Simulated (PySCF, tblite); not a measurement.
# C₆H₁₂B₂FN: geometry, infrared bands and NMR shifts

Aim: predict the infrared bands and NMR shifts of C₆H₁₂B₂FN (`BNB(C=C)[C@H]1C[C@H](F)C1`).

Programs: tblite 0.8.0 and PySCF 2.14.0, with density-fitted response routines of our own. Each step states its level of theory. These are calculated values for one molecule in the gas phase, unless marked as measured. Atoms are numbered from 0 throughout.

**1. Starting geometry**

22 atoms, charge 0, multiplicity 1; geometry from: force field or distance geometry start.

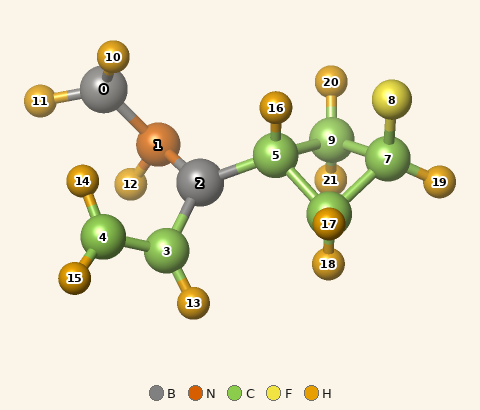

As it starts; boron grey, nitrogen orange, carbon green, fluorine yellow, hydrogen amber, atoms numbered; sticks join atoms by distance.

**2. Optimising the geometry with GFN2-xTB**

What the job is given:

```
{"job": {"kind": "relax", "xc": "GFN2-xTB", "basis": "xTB"}, "charge": 0, "multiplicity": 1}
B     -1.328500     2.479000     0.895900
N     -0.528800     1.939700    -0.270700
B     -0.462400     0.418100    -0.276700
C     -1.634400    -0.446800    -0.895400
C     -2.832900    -0.279400    -0.293300
C      0.706500    -0.367300     0.365200
C      1.114700    -1.648800    -0.338200
C      2.513600    -1.334900     0.233200
F      2.552000    -1.520000     1.606600
C      2.107200     0.115900    -0.029200
H     -1.394400     1.903600     1.944200
H     -2.306600     3.128900     0.603000
H     -0.966300     2.252700    -1.162900
H     -1.475100    -1.139500    -1.707500
H     -2.841000     0.455200     0.516000
H     -3.719600    -0.816800    -0.608100
H      0.692100    -0.488400     1.472900
H      0.648500    -2.561300     0.104700
H      1.084500    -1.595700    -1.442000
H      3.357400    -1.720900    -0.336800
H      2.500700     0.833800     0.709600
H      2.202400     0.412500    -1.091400
```

On the command line:

```sh
$ OMP_NUM_THREADS=1 python probes_run.py task.json out
```

One launch serves the whole session: the jobs run in the order shown.

The program printed:

```text
step      E/eV     max force
  0    -789.46573    2.829
  1    -789.93050    1.996
  2    -790.28621    1.707
  3    -790.43568    1.103
  4    -790.54054    0.732
  5    -790.59286    0.626
  6    -790.65868    0.549
  7    -790.69470    0.446
  8    -790.72623    0.408
  9    -790.75519    0.406
 10    -790.79464    0.516
 11    -790.84096    0.557
 12    -790.88398    0.405
 13    -790.91494    0.398
 14    -790.93521    0.290
 15    -790.95142    0.286
 16    -790.96712    0.358
 17    -790.98284    0.375
 18    -790.99964    0.299
 19    -791.01681    0.281
 20    -791.03186    0.307
 21    -791.04343    0.248
 22    -791.05291    0.206
 23    -791.06235    0.211
 24    -791.07251    0.218
 25    -791.08228    0.244
 26    -791.09113    0.259
 27    -791.10068    0.236
 28    -791.11362    0.247
 29    -791.13182    0.288
 30    -791.15720    0.351
 31    -791.18757    0.507
 32    -791.21391    0.544
 33    -791.23633    0.518
 34    -791.26350    0.320
 35    -791.28438    0.310
 36    -791.30637    0.400
 37    -791.32784    0.434
 38    -791.35345    0.368
 39    -791.37725    0.360
 40    -791.39719    0.375
 41    -791.41290    0.465
 42    -791.43125    0.369
 43    -791.44648    0.238
 44    -791.45427    0.183
 45    -791.45968    0.148
 46    -791.46649    0.160
 47    -791.47266    0.181
 48    -791.47822    0.198
 49    -791.48269    0.169
 50    -791.48678    0.141
 51    -791.49086    0.149
 52    -791.49402    0.152
 53    -791.49928    0.156
 54    -791.50355    0.142
 55    -791.50797    0.135
 56    -791.51143    0.139
 57    -791.51422    0.137
 58    -791.51655    0.096
 59    -791.51895    0.102
 60    -791.52146    0.169
 61    -791.52365    0.111
 62    -791.52531    0.105
 63    -791.52665    0.094
 64    -791.52806    0.098
 65    -791.52935    0.088
 66    -791.53078    0.079
 67    -791.53211    0.072
 68    -791.53331    0.074
 69    -791.53439    0.074
 70    -791.53539    0.070
 71    -791.53624    0.064
 72    -791.53691    0.061
 73    -791.53749    0.067
 74    -791.53810    0.065
 75    -791.53872    0.059
 76    -791.53925    0.042
 77    -791.53968    0.046
 78    -791.54011    0.043
 79    -791.54057    0.038
 80    -791.54098    0.040
 81    -791.54132    0.042
 82    -791.54162    0.037
 83    -791.54193    0.041
 84    -791.54227    0.040
 85    -791.54260    0.041
 86    -791.54290    0.045
 87    -791.54315    0.042
 88    -791.54336    0.028
 89    -791.54355    0.032
 90    -791.54374    0.031
 91    -791.54396    0.036
 92    -791.54425    0.041
 93    -791.54461    0.036
 94    -791.54494    0.030
 95    -791.54516    0.036
 96    -791.54530    0.037
 97    -791.54542    0.033
 98    -791.54557    0.025
 99    -791.54576    0.027
100    -791.54595    0.032
101    -791.54611    0.025
102    -791.54622    0.023
103    -791.54630    0.019
104    -791.54639    0.020
105    -791.54649    0.023
106    -791.54660    0.021
107    -791.54669    0.023
108    -791.54678    0.026
109    -791.54687    0.025
110    -791.54702    0.025
111    -791.54723    0.029
112    -791.54749    0.033
113    -791.54773    0.037
114    -791.54799    0.038
115    -791.54833    0.050
116    -791.54887    0.064
117    -791.54957    0.073
118    -791.55041    0.059
119    -791.55103    0.060
120    -791.55169    0.060
121    -791.55226    0.067
122    -791.55349    0.093
123    -791.55440    0.077
124    -791.55523    0.096
125    -791.55585    0.080
126    -791.55671    0.077
127    -791.55771    0.097
128    -791.55841    0.077
129    -791.55920    0.059
130    -791.55985    0.069
131    -791.56028    0.044
132    -791.56071    0.053
133    -791.56128    0.051
134    -791.56196    0.053
135    -791.56235    0.041
136    -791.56295    0.037
137    -791.56346    0.042
138    -791.56385    0.052
139    -791.56355    0.129
140    -791.56440    0.031
141    -791.56459    0.024
142    -791.56490    0.024
143    -791.56498    0.027
144    -791.56517    0.029
145    -791.56532    0.022
146    -791.56543    0.018
147    -791.56550    0.015
148    -791.56555    0.016
149    -791.56559    0.018
150    -791.56565    0.017
151    -791.56570    0.016
152    -791.56576    0.015
153    -791.56585    0.020
154    -791.56598    0.028
155    -791.56622    0.042
156    -791.56663    0.056
157    -791.56721    0.065
158    -791.56787    0.064
159    -791.56856    0.054
160    -791.56920    0.062
161    -791.56996    0.078
162    -791.57074    0.073
163    -791.57155    0.054
164    -791.57213    0.107
165    -791.57276    0.048
166    -791.57349    0.048
167    -791.57431    0.058
168    -791.57478    0.049
169    -791.57534    0.044
170    -791.57576    0.042
171    -791.57612    0.038
172    -791.57648    0.042
173    -791.57669    0.047
174    -791.57678    0.060
175    -791.57700    0.019
176    -791.57708    0.020
177    -791.57718    0.021
178    -791.57729    0.022
179    -791.57740    0.021
180    -791.57749    0.019
181    -791.57755    0.017
182    -791.57761    0.017
183    -791.57770    0.024
184    -791.57781    0.027
185    -791.57793    0.025
186    -791.57803    0.019
187    -791.57809    0.016
188    -791.57815    0.017
189    -791.57821    0.016
190    -791.57829    0.019
191    -791.57840    0.022
192    -791.57853    0.028
193    -791.57871    0.031
194    -791.57894    0.033
195    -791.57921    0.032
196    -791.57950    0.037
197    -791.57983    0.041
198    -791.58020    0.046
199    -791.58052    0.038
200    -791.58068    0.021
201    -791.58074    0.032
202    -791.58083    0.023
203    -791.58093    0.017
204    -791.58104    0.020
205    -791.58114    0.018
206    -791.58121    0.020
207    -791.58126    0.019
208    -791.58134    0.024
209    -791.58148    0.028
210    -791.58171    0.037
211    -791.58204    0.041
212    -791.58245    0.054
213    -791.58295    0.065
214    -791.58355    0.061
215    -791.58427    0.055
216    -791.58503    0.048
217    -791.58539    0.073
218    -791.58602    0.052
219    -791.58627    0.029
220    -791.58653    0.026
221    -791.58664    0.020
222    -791.58676    0.024
223    -791.58684    0.017
224    -791.58694    0.016
225    -791.58703    0.019
226    -791.58710    0.020
227    -791.58715    0.012
228    -791.58719    0.013
229    -791.58723    0.011
230    -791.58725    0.013
231    -791.58727    0.008
```

Run time: 6.6 s. Hardware: 1 thread of Intel Xeon at 2.50GHz, shared host; peak memory 0.18 GiB.

Step by step: (not every step is listed)

```tsv
step	energy from step 0 (eV)	largest force (eV/Å)
0	0.0000	2.8294
1	-0.4648	1.9965
2	-0.8205	1.7075
3	-0.9700	1.1028
4	-1.0748	0.7322
5	-1.1271	0.6257
6	-1.1929	0.5490
7	-1.2290	0.4464
8	-1.2605	0.4080
29	-1.6661	0.2884
50	-2.0210	0.1406
71	-2.0705	0.0639
92	-2.0785	0.0405
113	-2.0820	0.0369
134	-2.0962	0.0530
155	-2.1005	0.0418
176	-2.1114	0.0197
197	-2.1141	0.0409
218	-2.1203	0.0524
226	-2.1214	0.0199
227	-2.1214	0.0117
228	-2.1215	0.0133
229	-2.1215	0.0109
230	-2.1215	0.0127
231	-2.1215	0.0079
```

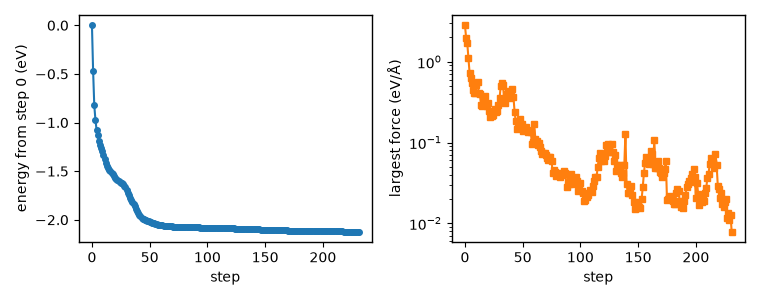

Energy and largest force along the relaxation.

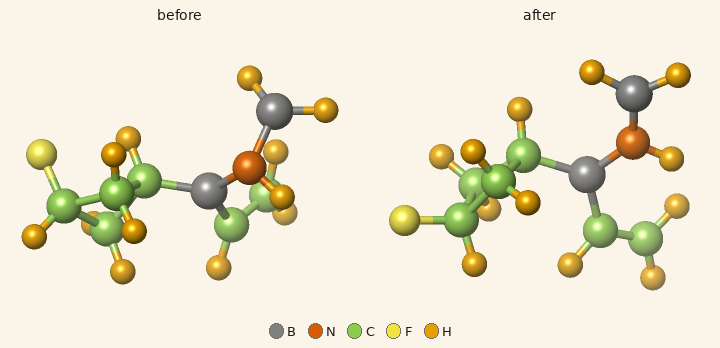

The geometry before (left) and after (right).

Close pairs (by a distance rule), those that changed most:

```tsv
bond	before (Å)	after (Å)	change (Å)
B0–N1	1.514	1.406	-0.107
N1–B2	1.523	1.421	-0.102
B2–C5	1.548	1.589	+0.042
B0–H11	1.210	1.172	-0.038
C5–C6	1.518	1.548	+0.030
B0–H10	1.198	1.168	-0.030
N1–H12	1.042	1.012	-0.029
C6–H17	1.116	1.088	-0.028
```

The end geometry stands in the next job.

**3. Infrared spectrum with GFN2-xTB**

What the job is given:

```
{"job": {"kind": "ir", "xc": "GFN2-xTB", "basis": "xTB"}, "charge": 0, "multiplicity": 1}
B     -0.801896     2.633270     1.164788
N     -1.228664     1.633228     0.273013
B     -0.701820     0.344889    -0.011536
C     -1.359637    -0.491133    -1.157722
C     -2.651354    -0.475845    -1.471435
C      0.562065    -0.205204     0.779492
C      0.925729    -1.701020     0.620103
C      2.061759    -1.308549    -0.324238
F      3.286251    -1.868424    -0.031405
C      1.906649     0.156261     0.084475
H      0.129591     2.452566     1.846007
H     -1.392038     3.645570     1.204641
H     -2.031351     1.877633    -0.293578
H     -0.723289    -1.154667    -1.734088
H     -3.361644     0.130198    -0.929003
H     -3.071192    -1.082593    -2.258981
H      0.542128     0.108691     1.822645
H      1.314800    -2.141434     1.535852
H      0.161450    -2.354634     0.206242
H      1.881564    -1.514364    -1.383086
H      2.680533     0.458320     0.786251
H      1.859955     0.876624    -0.729286
```

The program printed:

```text
mode    cm-1     km/mol
  1      21.9      0.21
  2      55.2      1.67
  3      68.8      1.66
  4     108.9      1.39
  5     139.8      1.71
  6     190.2      1.10
  7     196.4      3.13
  8     261.1      1.29
  9     284.7      3.00
 10     342.6      1.87
 11     395.9      5.15
 12     402.8      6.27
 13     460.6      3.03
 14     532.5      4.19
 15     621.9     20.01
 16     648.3     15.98
 17     686.0      3.07
 18     841.9     63.96
 19     851.8      1.00
 20     861.1    175.30
 21     900.8      7.13
 22     925.5     13.60
 23     928.7     14.42
 24     979.8     55.66
 25     992.1      0.94
 26     998.8      4.20
 27    1019.0     32.06
 28    1039.5     45.35
 29    1042.5     14.52
 30    1087.4      4.89
 31    1109.1      6.09
 32    1118.4     52.30
 33    1137.2     26.99
 34    1162.4     60.31
 35    1205.1      5.33
 36    1223.5      9.94
 37    1231.8     14.90
 38    1239.3     14.82
 39    1244.6      1.90
 40    1269.0     39.18
 41    1287.5      5.84
 42    1309.5      4.04
 43    1318.0     79.99
 44    1400.8    561.14
 45    1423.9     12.83
 46    1462.0      1.25
 47    1474.2      1.45
 48    1658.3     29.94
 49    2617.5    175.78
 50    2668.9    137.32
 51    2938.2     36.59
 52    2985.6     22.03
 53    3009.4     32.22
 54    3014.8     31.70
 55    3023.1     38.22
 56    3025.0     35.67
 57    3026.6     41.73
 58    3074.4     36.05
 59    3090.3     63.75
 60    3401.6      2.20
```

Run time: 3.3 s. Hardware: 1 thread of Intel Xeon at 2.50GHz, shared host; peak memory 0.18 GiB.

The strongest bands and the atoms that carry them (share of the mass-weighted mode):

```tsv
cm⁻¹	km/mol	atoms
842	64.0	H12 74 %, N1 11 %
861	175.3	H11 37 %, H10 32 %, B0 26 %
1162	60.3	H16 18 %, C7 17 %, H17 14 %, H20 11 %
1318	80.0	H19 29 %, H13 15 %, C7 11 %
1401	561.1	N1 45 %, H12 18 %, B0 15 %, B2 15 %
2618	175.8	H11 86 %
2669	137.3	H10 84 %
3090	63.8	H15 60 %, H14 29 %
```

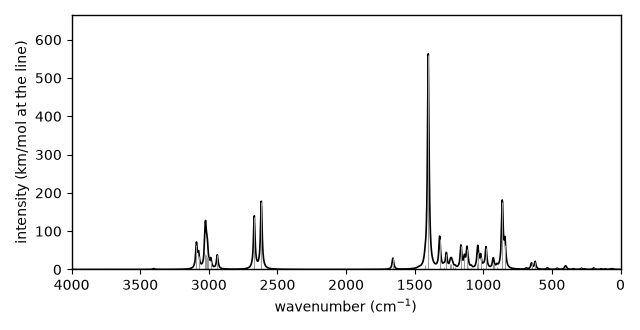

The infrared spectrum from these modes, unscaled. Lines are broadened to a width of 14 cm⁻¹ (Lorentzian).

(Part 1 of 2 ends here.)
